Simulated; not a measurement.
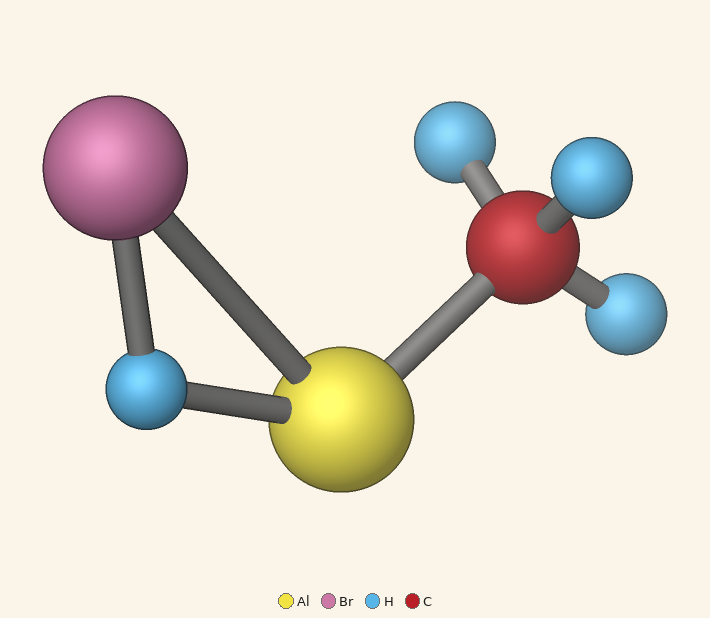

The computed structure is the end point of a PBE0-D4/def2-TZVP saddle-point search. Level of theory: RHF-CCSD(T), frozen core with filled d shells/def2-TZVPP.

Q: Estimate the T1 diagnostic.

A: 0.013.

Timing: the run behind this (7 atoms in its input) needed 12 s (wall time) on 2 threads (processor not recorded). The program was a development build.
